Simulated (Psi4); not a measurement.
# Single-point calculation, with input and output: SnH3Cl (charge −1) (part 2 of 2)

SnH3Cl, charge −1, multiplicity 2; B2PLYP/def2-QZVPP, UKS, core potentials def2 (Psi4 1.11). The geometry is that of the parent species in another charge or spin state. The geometry comes from this level: PBE0-D4/def2-TZVP.

Geometry of the input (Å):
```
Cl -1.8394  0.3324  1.0299
Sn 0.1689  -0.0445  -0.0975
H  -0.1205  0.3629  -1.7224
H  0.5227  -1.6942  0.1111
H  1.3182  0.9699  0.6374
```

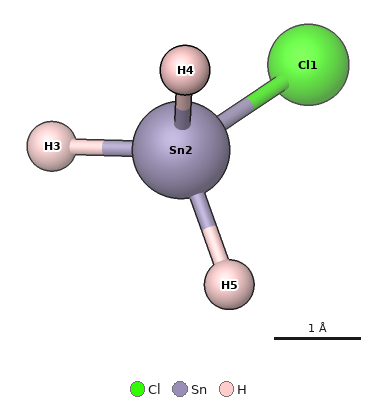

*The structure (ball-and-stick view, seen at a tilt; atoms are numbered from 1 in the order of the input). Sticks mark near contacts.*

Output, continued
```
     203A      8.272417   204A      8.332591   205A      8.342414
     206A      8.342427   207A      8.456772   208A      8.456804
     209A      8.715645   210A      8.715663   211A      8.729809
     212A      8.775013   213A      8.776613   214A      8.776634
     215A      8.851681   216A      8.858893   217A      9.189585
     218A      9.189602   219A      9.253533   220A      9.785035
     221A      9.785049   222A      9.841793   223A      9.841805
     224A      9.863941   225A     10.005176   226A     10.288853
     227A     11.116932   228A     11.116932   229A     11.213450
     230A     11.213451   231A     11.372269   232A     13.011431
     233A     29.302635   234A     35.168264   235A     35.191179
     236A     35.191216   237A     42.551936   238A     42.551936
     239A     42.607901   240A     72.869185   241A     99.182148
     242A    527.522457

    Beta Occupied:

       1A   -102.700443     2A     -9.707389     3A     -7.344085
       4A     -7.343008     5A     -7.343008     6A     -5.245542
       7A     -3.524796     8A     -3.522387     9A     -3.522386
      10A     -0.981369    11A     -0.977286    12A     -0.977285
      13A     -0.972243    14A     -0.972242    15A     -0.723510
      16A     -0.407331    17A     -0.234182    18A     -0.234177
      19A     -0.227460    20A     -0.184299    21A     -0.184297

    Beta Virtual:

      22A      0.167428    23A      0.184246    24A      0.184247
      25A      0.196649    26A      0.240284    27A      0.240289
      28A      0.250228    29A      0.274112    30A      0.329197
      31A      0.329199    32A      0.329742    33A      0.363215
      34A      0.363216    35A      0.422903    36A      0.424104
      37A      0.424105    38A      0.457050    39A      0.464202
      40A      0.464207    41A      0.560580    42A      0.573588
      43A      0.573590    44A      0.607691    45A      0.607694
      46A      0.618427    47A      0.666618    48A      0.666623
      49A      0.694824    50A      0.742077    51A      0.742079
      52A      0.762021    53A      0.789848    54A      0.789849
      55A      0.793347    56A      0.840293    57A      0.850102
      58A      0.850105    59A      0.934614    60A      0.968988
      61A      0.968991    62A      0.996845    63A      1.040453
      64A      1.041163    65A      1.041172    66A      1.074582
      67A      1.074586    68A      1.093060    69A      1.244186
      70A      1.328930    71A      1.328935    72A      1.387829
      73A      1.387831    74A      1.404398    75A      1.404404
      76A      1.410020    77A      1.441794    78A      1.441797
      79A      1.456117    80A      1.491259    81A      1.491261
      82A      1.507728    83A      1.507733    84A      1.511655
      85A      1.548344    86A      1.573054    87A      1.586817
      88A      1.586819    89A      1.628757    90A      1.647692
      91A      1.647795    92A      1.647800    93A      1.745620
      94A      1.827920    95A      1.827926    96A      1.873895
      97A      1.876969    98A      1.876981    99A      1.922553
     100A      1.978145   101A      1.978157   102A      2.021665
     103A      2.021666   104A      2.029442   105A      2.067210
     106A      2.067216   107A      2.199634   108A      2.199638
     109A      2.207078   110A      2.281398   111A      2.345631
     112A      2.378188   113A      2.396714   114A      2.396723
     115A      2.416690   116A      2.416697   117A      2.498656
     118A      2.556771   119A      2.556795   120A      2.603221
     121A      2.659434   122A      2.729615   123A      2.729624
     124A      2.828208   125A      2.845075   126A      2.845081
     127A      2.913595   128A      2.934208   129A      2.944166
     130A      2.965435   131A      2.965444   132A      2.993927
     133A      2.993943   134A      3.066401   135A      3.066421
     136A      3.127213   137A      3.443414   138A      3.443442
     139A      3.475106   140A      3.520993   141A      3.521000
     142A      3.537187   143A      3.581577   144A      3.581579
     145A      3.667026   146A      3.667037   147A      3.757218
     148A      3.757221   149A      3.846403   150A      3.884870
     151A      3.932115   152A      3.932117   153A      3.938552
     154A      3.945222   155A      3.981626   156A      4.005780
     157A      4.005781   158A      4.157020   159A      4.157028
     160A      4.273410   161A      4.273412   162A      4.283963
     163A      4.304428   164A      4.374437   165A      4.407082
     166A      4.407090   167A      4.627240   168A      4.768954
     169A      4.768956   170A      5.315002   171A      5.895580
     172A      5.895640   173A      6.028887   174A      6.069171
     175A      6.093791   176A      6.093795   177A      6.100196
     178A      6.100202   179A      6.163491   180A      6.200041
     181A      6.200046   182A      6.239694   183A      6.260651
     184A      6.288607   185A      6.288618   186A      6.449331
     187A      6.464563   188A      6.464569   189A      6.504336
     190A      6.504345   191A      6.606275   192A      6.606285
     193A      6.662400   194A      6.685939   195A      7.978002
     196A      7.978007   197A      7.984733   198A      7.994235
     199A      8.057458   200A      8.057476   201A      8.263374
     202A      8.270768   203A      8.270776   204A      8.331033
     205A      8.340665   206A      8.340678   207A      8.454727
     208A      8.454759   209A      8.713628   210A      8.713647
     211A      8.728708   212A      8.773803   213A      8.775273
     214A      8.775294   215A      8.849904   216A      8.860703
     217A      9.187875   218A      9.187891   219A      9.251793
     220A      9.786119   221A      9.786133   222A      9.843105
     223A      9.843116   224A      9.865315   225A     10.005983
     226A     10.289804   227A     11.117917   228A     11.117917
     229A     11.215520   230A     11.215521   231A     11.374795
     232A     13.013502   233A     29.304371   234A     35.168821
     235A     35.191679   236A     35.191716   237A     42.552655
     238A     42.552656   239A     42.610727   240A     72.867264
     241A     99.183589   242A    527.523546

    Final Occupation by Irrep:
              A
    DOCC [    21 ]
    SOCC [     1 ]
    NA   [    22 ]
    NB   [    21 ]

  @DF-UKS Final Energy:  -675.80739341543665

   => Energetics <=

    Nuclear Repulsion Energy =            114.2264969449516343
    One-Electron Energy =               -1249.2413733526552733
    Two-Electron Energy =                 481.9842124128562659
    DFT Exchange-Correlation Energy =     -22.7767294205892945
    Empirical Dispersion Energy =           0.0000000000000000
    VV10 Nonlocal Energy =                  0.0000000000000000
    Total Energy =                       -675.8073934154366498

  UHF NO Occupations:
  HONO-2 :   20  A 1.9998750
  HONO-1 :   21  A 1.9991106
  HONO-0 :   22  A 1.0000000
  LUNO+0 :   23  A 0.0008894
  LUNO+1 :   24  A 0.0001250
  LUNO+2 :   25  A 0.0001249
  LUNO+3 :   26  A 0.0000919

Computation Completed

Properties will be evaluated at   0.000000,   0.000000,   0.000000 [a0]

Properties computed using the SCF density matrix

 Multipole Moments:

 ------------------------------------------------------------------------------------
     Multipole            Electronic (a.u.)      Nuclear  (a.u.)        Total (a.u.)
 ------------------------------------------------------------------------------------

 L = 1.  Multiply by 2.5417464519 to convert [e a0] to [Debye]
 Dipole X            :         26.9844297          -27.5373017           -0.5528720
 Dipole Y            :         -5.0639515            5.1677867            0.1038352
 Dipole Z            :        -15.1481455           15.4585340            0.3103885
 Magnitude           :                                                    0.6424875

 ------------------------------------------------------------------------------------

	total time  =         74 seconds =       1.23 minutes

   => Loading Basis Set <=

    Name: (DEF2-QZVPP AUX)
    Role: RIFIT
    Keyword: DF_BASIS_MP2

	 --------------------------------------------------------
	                          DF-MP2
	      2nd-Order Density-Fitted Moller-Plesset Theory
	              UMP2 Wavefunction,   1 Threads

	 --------------------------------------------------------

	 --------------------------------------------------------
	                 NBF =   242, NAUX =   611
	 --------------------------------------------------------
	   CLASS    FOCC     OCC    AOCC    AVIR     VIR    FVIR
	   ALPHA       9      22      13     220     220       0
	    BETA       9      21      12     221     221       0
	 --------------------------------------------------------

	-----------------------------------------------------------
	 ==================> DF-MP2 Energies <====================
	-----------------------------------------------------------
	 Reference Energy          =    -675.8073934154366498 [Eh]
	 Singles Energy            =      -0.0000000000000000 [Eh]
	 Same-Spin Energy          =      -0.2910207175639085 [Eh]
	 Opposite-Spin Energy      =      -0.6344972339705982 [Eh]
	 Correlation Energy        =      -0.9255179515345067 [Eh]
	 Total Energy              =    -676.7329113669711660 [Eh]
	-----------------------------------------------------------
	 ================> DF-SCS-MP2 Energies <==================
	-----------------------------------------------------------
	 SCS Same-Spin Scale       =       0.3333333333333333 [-]
	 SCS Opposite-Spin Scale   =       1.2000000000000000 [-]
	 SCS Same-Spin Energy      =      -0.0970069058546361 [Eh]
	 SCS Opposite-Spin Energy  =      -0.7613966807647178 [Eh]
	 SCS Correlation Energy    =      -0.8584035866193539 [Eh]
	 SCS Total Energy          =    -676.6657970020560242 [Eh]
	-----------------------------------------------------------

    B2PLYP Energy Summary
    ---------------------
    DFT Reference Energy                  =  -675.8073934154366498
    Scaled MP2 Correlation                =    -0.2498898469143168
    @Final double-hybrid DFT total energy =  -676.0572832623510067

	total time  =          2 seconds =       0.03 minutes

    Psi4 run time: 0:01:16.47
```

Key numbers

| quantity | value |
| --- | --- |
| outcome | converged |
| total energy | −676.057283 hartree |
| SCF energy | −675.807393 hartree |
| basis functions | 242 |
| ⟨S²⟩ | 0.753 |
| wall time | 79 s |
| peak memory | 1.2 GiB |

Also noted for this run: unbound anion.

Hardware used: one thread of Intel Xeon at 2.7 GHz. The host was shared with other jobs.
